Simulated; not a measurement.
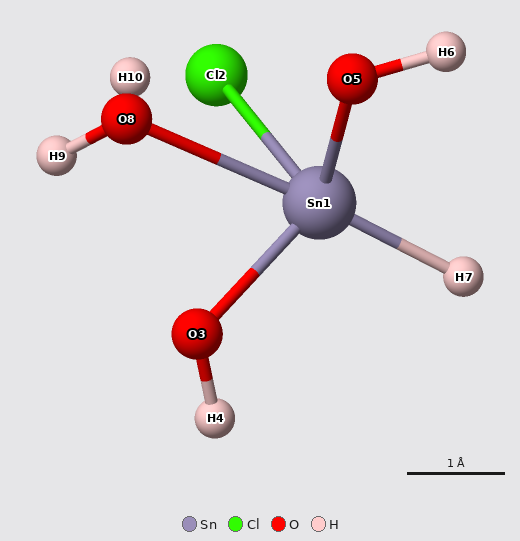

Figure 1. The input geometry (ball-and-stick view, seen at a tilt; atoms are numbered from 1 in the order of the input). Sticks mark near contacts. Bond lengths as drawn: Cl–Sn 2.76 Å, H–O 1.01 Å, H–Sn 1.74 Å and O–Sn 1.96 to 2.26 Å.

Geometry relaxation of SnH5ClO3

- system: SnH5ClO3
- method: RKS PBE-D4/def2-SVP

The input holds or restrains some coordinates. It belongs to a series of runs on one base structure; here: pulled along the bonds that form and break, towards end B. Figures and captions count atoms from 1; the log counts them from 0 in places.

**The input**
```yaml
crystal:
  periodic: [false, false, false]
  atoms:
    - { symbol: Sn, position_ang: [0.0, 0.0, 0.0] }
    - { symbol: Cl, position_ang: [0.0, 0.0, 2.76] }
    - { symbol: O, position_ang: [1.8483, 0.0, -0.6527] }
    - { symbol: H, position_ang: [2.1646, -0.9521, -0.7693] }
    - { symbol: O, position_ang: [-0.9232, 1.5994, -0.6527] }
    - { symbol: H, position_ang: [-1.881, 1.3686, -0.8751] }
    - { symbol: H, position_ang: [-0.8195, -1.4198, -0.5794] }
    - { symbol: O, position_ang: [1.1853, 1.7874, 0.7126] }
    - { symbol: H, position_ang: [1.9622, 1.4737, 1.2766] }
    - { symbol: H, position_ang: [0.8353, 1.2597, 1.9362] }
basis:
  gaussian: { orbitals: def2-SVP }
hamiltonian:
  xc: pbe
  dispersion: d4
relax:
  f_tol: 0.15
  max_steps: 25
  restrain:
    - { distance: [0, 7], at: 1.96, k: 30.0 }
    - { distance: [9, 1], at: 1.37, k: 30.0 }
    - { distance: [0, 1], at: 3.61, k: 30.0 }
    - { distance: [9, 7], at: 2.21, k: 30.0 }
```

Launched with:
```bash
dft run input.yaml --threads 4 --pin off --max-ram 5120MiB --backend cpu --events-out ev --progress --plain --runs-dir out
```

**What the program printed**
```
The last accepted step is kept in [file] (removed where the run ends without a failure and the disk answers)
Engine: dft, aarch64-unknown-linux-gnu
Functional definition: PBE
  parameter kappa = 0.804
  parameter beta = 0.06672455060314922
  exchange = pbe_x(kappa = kappa, mu = beta*pi^2/3)
  correlation = pbe_c(beta = beta)
1205 factors; their error is unknown
mean field evaluation 1: about -24537.6615 eV, gradient 9.7e1 eV
mean field evaluation 2: about -24309.1694 eV, gradient 3.0e2 eV
mean field evaluation 4: about -24551.6141 eV, gradient 4.0e1 eV
mean field evaluation 8: about -24555.3535 eV, gradient 1.2e0 eV
mean field evaluation 16: about -24555.3273 eV, gradient 1.3e-3 eV
mean field -24555.32731435 eV, -902.3916346038 hartree, gradient 6.4e-5 eV, S^2 0.000000; 0 other end points of the search recorded, 0 dependent functions left out
the calculation of the forces begins
reference -24555.32735458 eV, -902.3916360821 hartree; 34, 34 occupied and 77, 77 virtual orbitals, 1205 factors
relax step   1: F+E_penalty+E_count = -24555.55910914 eV  Δ(F+E_penalty+E_count) = +0.000e0 eV  max|allowed force component| = 5.106e0 eV/Å  E_restraint = 24.42947324 eV  max|allowed force component, restraints' pulls added| = 2.551e1 eV/Å  Δτ_max = 0.0000 Å  (29 SCF iters, accepted)
  distance Sn 0 - O 7 = 2.2600 Å
  distance H 9 - Cl 1 = 1.7214 Å
  distance Sn 0 - Cl 1 = 2.7600 Å
  distance H 9 - O 7 = 1.3777 Å
these checks for a lower state are left out or cut short: starts, cluster_reference, orbital_swaps, neighbouring_geometries, increment
1205 factors; their error is unknown
mean field -24554.77722894 eV, -902.3714193377 hartree, gradient 1.5e-5 eV, S^2 0.000000; 0 other end points of the search recorded, 0 dependent functions left out
[... from here on the field's lines of each further geometry are left out, up to the last ...]
relax step   2: F+E_penalty+E_count = -24555.00312627 eV  Δ(F+E_penalty+E_count) = +5.560e-1 eV  max|allowed force component| = 4.419e0 eV/Å  E_restraint = 10.62051955 eV  max|allowed force component, restraints' pulls added| = 1.798e1 eV/Å  Δτ_max = 0.1948 Å  (36 SCF iters, accepted)
relax step   3: F+E_penalty+E_count = -24554.85304701 eV  Δ(F+E_penalty+E_count) = +1.501e-1 eV  max|allowed force component| = 4.140e0 eV/Å  E_restraint = 3.14025611 eV  max|allowed force component, restraints' pulls added| = 8.758e0 eV/Å  Δτ_max = 0.1948 Å  (36 SCF iters, accepted)
relax step   4: F+E_penalty+E_count = -24555.51728371 eV  Δ(F+E_penalty+E_count) = -6.642e-1 eV  max|allowed force component| = 2.846e0 eV/Å  E_restraint = 0.26954500 eV  max|allowed force component, restraints' pulls added| = 2.761e0 eV/Å  Δτ_max = 0.1944 Å  (33 SCF iters, accepted)
relax step   5: F+E_penalty+E_count = -24556.27184733 eV  Δ(F+E_penalty+E_count) = -7.546e-1 eV  max|allowed force component| = 2.087e0 eV/Å  E_restraint = 0.05836416 eV  max|allowed force component, restraints' pulls added| = 1.339e0 eV/Å  Δτ_max = 0.1950 Å  (35 SCF iters, accepted)
relax step   6: F+E_penalty+E_count = -24556.48187625 eV  Δ(F+E_penalty+E_count) = -2.100e-1 eV  max|allowed force component| = 2.465e0 eV/Å  E_restraint = 0.01911021 eV  max|allowed force component, restraints' pulls added| = 2.344e0 eV/Å  Δτ_max = 0.1980 Å  (33 SCF iters, accepted)
relax step   7: F+E_penalty+E_count = -24556.66864646 eV  Δ(F+E_penalty+E_count) = -1.868e-1 eV  max|allowed force component| = 1.328e0 eV/Å  E_restraint = 0.02284151 eV  max|allowed force component, restraints' pulls added| = 1.197e0 eV/Å  Δτ_max = 0.1949 Å  (28 SCF iters, accepted)
relax step   8: F+E_penalty+E_count = -24556.81986502 eV  Δ(F+E_penalty+E_count) = -1.512e-1 eV  max|allowed force component| = 8.056e-1 eV/Å  E_restraint = 0.02463906 eV  max|allowed force component, restraints' pulls added| = 2.805e-1 eV/Å  Δτ_max = 0.1953 Å  (30 SCF iters, accepted)
relax step   9: F+E_penalty+E_count = -24556.94196663 eV  Δ(F+E_penalty+E_count) = -1.221e-1 eV  max|allowed force component| = 7.600e-1 eV/Å  E_restraint = 0.02160301 eV  max|allowed force component, restraints' pulls added| = 2.324e-1 eV/Å  Δτ_max = 0.1998 Å  (32 SCF iters, accepted)
the calculation of the forces begins
reference -24556.77966729 eV, -902.4450075898 hartree; 34, 34 occupied and 77, 77 virtual orbitals, 1205 factors
relax step  10: F+E_penalty+E_count = -24556.98381765 eV  Δ(F+E_penalty+E_count) = -4.185e-2 eV  max|allowed force component| = 7.187e-1 eV/Å  E_restraint = 0.02257722 eV  max|allowed force component, restraints' pulls added| = 7.994e-2 eV/Å  Δτ_max = 0.1995 Å  (29 SCF iters, accepted)
  distance Sn 0 - O 7 = 1.9796 Å
  distance H 9 - Cl 1 = 1.3394 Å
  distance Sn 0 - Cl 1 = 3.6146 Å
  distance H 9 - O 7 = 2.1973 Å
1205 factors; their error is unknown
mean field evaluation 96: about -24556.8031 eV, gradient 2.0e0 eV
```

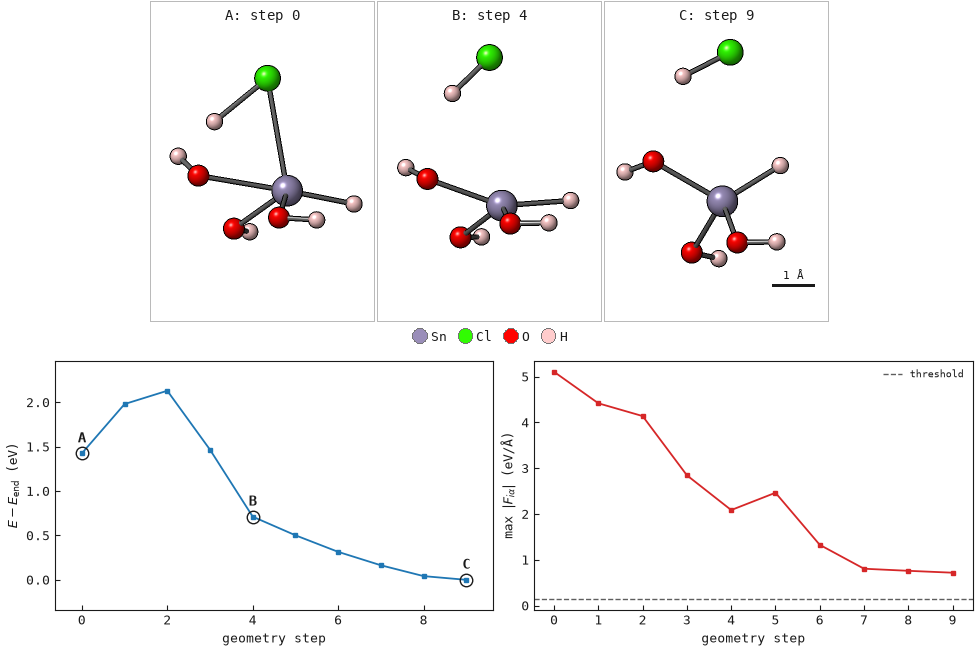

Figure 2. Frames of the restrained relaxation (ball-and-stick view, seen at a tilt) above the curves, on which the letters mark them (the first geometry is step 0 here and step 1 in the log).

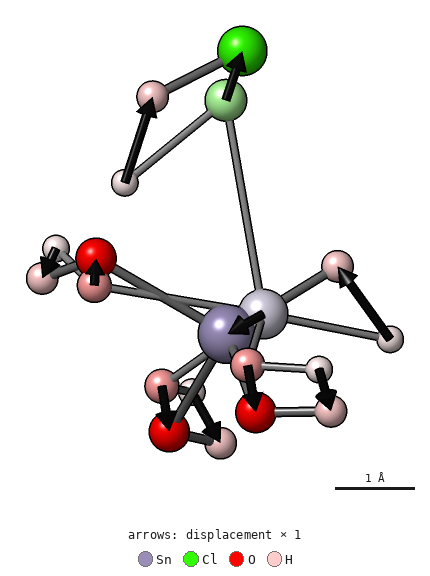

Figure 3. Start (faint) and end (solid) with the displacements as black arrows, at true length (ball-and-stick view, seen at a tilt). The two geometries are laid on each other by the best rigid fit. Over 9 geometry steps the energy falls by 1.425 eV. The largest force component goes from 5.1 to 0.72 eV/Å. The largest moves after the best rigid fit, 1.16 Å, are those of H7 and H10. Largest moves by element: H 1.16 Å, Cl 0.66 Å, O 0.61 Å, Sn 0.54 Å. Distances before and after: Sn1–Cl2 2.760 → 3.615 Å, Cl2–H10 1.721 → 1.339 Å, Sn1–O8 2.260 → 1.980 Å, Sn1–O3 1.960 → 2.009 Å. New bonds form: Cl2–H10 (1.72 → 1.34 Å). Bonds break: Sn1–Cl2 (2.76 → 3.61 Å). Among the angles that change: H7–Sn1–O8 176.5° → 120.6°, O3–Sn1–O8 67.1° → 98.4°, O5–Sn1–O8 72.9° → 101.8°. (Atoms are counted from 1 in the order of the input.)

```
mean field -24556.77962599 eV, -902.4450060720 hartree, gradient 1.8e-5 eV, S^2 0.000000; 1 other end points of the search recorded, 0 dependent functions left out
the calculation of the forces begins
reference -24556.77966729 eV, -902.4450075898 hartree; 34, 34 occupied and 77, 77 virtual orbitals, 1205 factors
Total energy: -24556.98385895 eV, -902.4525114949 hartree
Atom 0 at     0.290819     0.406378    -0.173914 Å, force    -0.289925    -0.446748    -0.542147 eV/Å
Atom 1 at    -0.204560    -0.161654     3.361247 Å, force     0.425007     0.673736    -0.096795 eV/Å
Atom 2 at     1.915037    -0.114324    -1.235229 Å, force     0.002511    -0.002622     0.026713 eV/Å
Atom 3 at     1.893820    -1.065921    -1.455440 Å, force    -0.028919     0.030411    -0.002014 eV/Å
Atom 4 at    -0.921125     1.555987    -1.273680 Å, force    -0.030138     0.020235    -0.020048 eV/Å
Atom 5 at    -1.781822     1.113032    -1.413340 Å, force     0.079945    -0.005452     0.024807 eV/Å
Atom 6 at    -0.560073    -0.945263     0.480100 Å, force     0.038043     0.019976    -0.001941 eV/Å
Atom 7 at     1.138583     1.737767     1.020886 Å, force     0.195427     0.265370     0.718666 eV/Å
Atom 8 at     2.108559     1.685932     0.896608 Å, force    -0.041482     0.005708    -0.037025 eV/Å
Atom 9 at     0.492761     0.904968     2.948963 Å, force    -0.350469    -0.560616    -0.070216 eV/Å
Dipole moment:    -0.048809    -0.536901    -0.089058 e Å
```

**Trajectory as extended XYZ (Å, eV, eV/Å), 10 frames, from step=1 to step=10**
```
10
Properties=species:S:1:pos:R:3:forces:R:3 step=1 energy=-24555.55911
Sn    0.0000    0.0000    0.0000    0.4238   0.6671   0.7625
Cl    0.0000    0.0000    2.7600    0.1917   0.0982  -0.9813
O     1.8483    0.0000   -0.6527    1.5586  -2.8507  -0.8663
H     2.1646   -0.9521   -0.7693   -0.2502   1.1592  -0.1982
O    -0.9232    1.5994   -0.6527   -2.3676  -0.0195  -0.6753
H    -1.8810    1.3686   -0.8751    1.2523   0.3967   0.1926
H    -0.8195   -1.4198   -0.5794   -0.0799  -0.1316   0.3641
O     1.1853    1.7874    0.7126   -0.1739  -0.6916   5.1059
H     1.9622    1.4737    1.2766    0.5515   0.3910  -1.9992
H     0.8353    1.2597    1.9362   -1.1064   0.9812  -1.7048
10
Properties=species:S:1:pos:R:3:forces:R:3 step=2 energy=-24555.00313
Sn    0.0403    0.0593   -0.1493    0.1769   0.1038   1.5908
Cl    0.0318    0.0458    2.9208    0.6784   0.8962  -1.2818
O     1.8782   -0.0176   -0.6703    2.3614  -2.3090  -1.3303
H     2.1667   -0.9549   -0.7738    0.1658   0.1915  -0.3783
O    -0.9444    1.6162   -0.6659   -2.3096   0.9191  -0.9591
H    -1.8797    1.3699   -0.8760    0.4391   0.3098  -0.0345
H    -0.8195   -1.4197   -0.5757    0.0911   0.1820   0.4013
O     1.1891    1.7687    0.6183    0.2042  -0.3531   4.4190
H     1.9578    1.4825    1.2425   -0.6890   0.3979  -2.0686
H     0.7517    1.1666    2.0855   -1.1184  -0.3383  -0.3586
10
Properties=species:S:1:pos:R:3:forces:R:3 step=3 energy=-24554.85305
Sn    0.0835    0.1189   -0.2507   -0.1454  -0.3026   1.5825
Cl    0.0531    0.0795    3.0418    0.6589   0.9121  -0.9936
O     1.9196   -0.0443   -0.6951    2.5307  -1.4780  -1.4286
H     2.1755   -0.9672   -0.7827    0.5269  -0.9888  -0.5135
O    -0.9748    1.6383   -0.6816   -1.7579   1.4055  -0.9155
H    -1.8856    1.3728   -0.8796   -0.4811   0.0851  -0.2627
H    -0.8150   -1.4115   -0.5678    0.3025   0.5324   0.4076
O     1.1986    1.7581    0.5146    0.5520   0.0486   4.1397
H     1.9326    1.4887    1.2089   -1.2742   0.4396  -2.2806
H     0.6846    1.0836    2.2485   -0.9124  -0.6538   0.2647
10
Properties=species:S:1:pos:R:3:forces:R:3 step=4 energy=-24555.51728
Sn    0.1507    0.2062   -0.3241   -0.3220  -0.4316   0.7303
Cl    0.0581    0.0888    3.1944    0.2617   0.3019  -0.4335
O     2.0154   -0.1105   -0.7631    1.3532  -0.7945  -0.8939
H     2.2160   -1.0494   -0.8203    0.3197  -0.9296  -0.3993
O    -1.0402    1.6890   -0.7243   -0.8488   0.7063  -0.6273
H    -1.9360    1.3742   -0.9025   -0.5709  -0.0963  -0.2776
H    -0.7840   -1.3591   -0.5415    0.4554   0.7408   0.3682
O     1.1702    1.7614    0.4866    0.2902   0.4880   2.8461
H     1.8976    1.4911    1.1272   -0.5415   0.1483  -1.3455
H     0.6242    1.0252    2.4238   -0.3971  -0.1333   0.0324
10
Properties=species:S:1:pos:R:3:forces:R:3 step=5 energy=-24556.27185
Sn    0.2099    0.3004   -0.3052   -0.1530  -0.1961  -0.1906
Cl    0.0362    0.0205    3.2771    0.2596   0.4481  -0.4818
O     2.0789   -0.2077   -0.8520    0.1790  -0.0910  -0.2081
H     2.2234   -1.1702   -0.9056   -0.1449  -0.1408  -0.1671
O    -1.1174    1.7048   -0.8189   -0.1237   0.0236  -0.3178
H    -2.0065    1.3326   -0.9666   -0.0318  -0.1425  -0.1364
H    -0.6890   -1.2142   -0.4521    0.1341   0.1993   0.3608
O     1.1062    1.8271    0.6191    1.4849  -0.3759   2.0872
H     1.9933    1.4903    0.9993   -1.3388   0.5440  -1.0096
H     0.5369    1.0333    2.5611   -0.2655  -0.2687   0.0634
10
Properties=species:S:1:pos:R:3:forces:R:3 step=6 energy=-24556.48188
Sn    0.2362    0.3572   -0.2929   -0.3284  -0.4280  -0.1069
Cl    0.0152   -0.0803    3.2858    0.2880   0.8840  -0.5264
O     2.0869   -0.2024   -0.8821    0.0461  -0.2298  -0.2600
H     2.1504   -1.1746   -1.0102   -0.1256   0.2712  -0.0567
O    -1.1200    1.7100   -0.8913   -0.0820  -0.1025  -0.2863
H    -1.9803    1.2815   -1.0788    0.1313  -0.0415  -0.0737
H    -0.6519   -1.1681   -0.2668    0.1388   0.2434   0.2586
O     1.1007    1.8131    0.7503    2.4650  -0.5137   1.2170
H     2.1006    1.5116    0.8341   -2.3438   0.6809  -0.2783
H     0.4342    1.0688    2.7082   -0.1895  -0.7639   0.1126
10
Properties=species:S:1:pos:R:3:forces:R:3 step=7 energy=-24556.66865
Sn    0.2482    0.3709   -0.2786   -0.3825  -0.5368   0.0362
Cl   -0.0289   -0.1096    3.2932    0.2150   0.6661  -0.3611
O     2.0807   -0.1865   -0.9137   -0.0115  -0.1947  -0.3378
H     2.1101   -1.1478   -1.1086   -0.0563   0.2091  -0.0314
O    -1.0991    1.7068   -0.9211   -0.0993  -0.1161  -0.3329
H    -1.9335    1.2588   -1.1720    0.1239   0.0023  -0.0402
H    -0.6398   -1.1403   -0.0742    0.1720   0.2858   0.1295
O     1.1196    1.7857    0.8028    1.3275  -0.0272   0.8863
H     2.1009    1.5481    0.7808   -1.1967   0.2612   0.0443
H     0.4138    1.0307    2.7477   -0.0921  -0.5496   0.0071
10
Properties=species:S:1:pos:R:3:forces:R:3 step=8 energy=-24556.81987
Sn    0.2560    0.3918   -0.2558   -0.3597  -0.5307  -0.0730
Cl   -0.0754   -0.1163    3.3021    0.2967   0.6933  -0.2785
O     2.0480   -0.1604   -1.0083   -0.1120  -0.1347  -0.2510
H     2.0592   -1.1190   -1.2187   -0.0615   0.2243  -0.0026
O    -1.0768    1.6830   -1.0144   -0.0754  -0.1758  -0.2737
H    -1.8985    1.2118   -1.2726    0.2118   0.0535   0.0127
H    -0.6053   -1.0891    0.1111    0.1171   0.2124   0.0589
O     1.1306    1.7721    0.8664    0.1728   0.1772   0.8056
H     2.0809    1.5301    0.8371    0.0127   0.0688   0.0259
H     0.4531    1.0128    2.8094   -0.2024  -0.5881  -0.0242
10
Properties=species:S:1:pos:R:3:forces:R:3 step=9 energy=-24556.94197
Sn    0.2694    0.4000   -0.2075   -0.3313  -0.4267  -0.3599
Cl   -0.1270   -0.1410    3.3412    0.3540   0.7275  -0.2042
O     1.9787   -0.1258   -1.1302   -0.0753  -0.1148  -0.1174
H     1.9650   -1.0812   -1.3477   -0.0155   0.1552  -0.0048
O    -0.9850    1.6250   -1.1797   -0.1415  -0.2324  -0.0886
H    -1.8341    1.1542   -1.3319    0.2237   0.1197  -0.0097
H    -0.5787   -1.0278    0.2994    0.0507   0.1158   0.0394
O     1.1322    1.7544    0.9512    0.1045   0.2297   0.7600
H     2.0916    1.5807    0.8694    0.0945   0.0525   0.0228
H     0.4599    0.9784    2.8920   -0.2637  -0.6264  -0.0376
10
Properties=species:S:1:pos:R:3:forces:R:3 step=10 energy=-24556.98382
Sn    0.2908    0.4064   -0.1739   -0.2899  -0.4467  -0.5421
Cl   -0.2046   -0.1617    3.3612    0.4250   0.6737  -0.0968
O     1.9150   -0.1143   -1.2352    0.0025  -0.0026   0.0267
H     1.8938   -1.0659   -1.4554   -0.0289   0.0304  -0.0020
O    -0.9211    1.5560   -1.2737   -0.0301   0.0202  -0.0200
H    -1.7818    1.1130   -1.4133    0.0799  -0.0055   0.0248
H    -0.5601   -0.9453    0.4801    0.0380   0.0200  -0.0019
O     1.1386    1.7378    1.0209    0.1954   0.2654   0.7187
H     2.1086    1.6859    0.8966   -0.0415   0.0057  -0.0370
H     0.4928    0.9050    2.9490   -0.3505  -0.5606  -0.0702
```

**Key numbers**

- outcome: converged under the restraints of the input
- total energy: −24556.9839 eV
- mean-field energy: −24556.7797 eV
- largest force (length of the vector) at the end, held atoms and coordinates included: 0.802 eV/Å
- hardware: 4 threads of Arm Neoverse V1, 24 GiB of memory available, shared host
- wall time: 13 s (CPU time 49 s)
- peak memory: 0.16 GiB
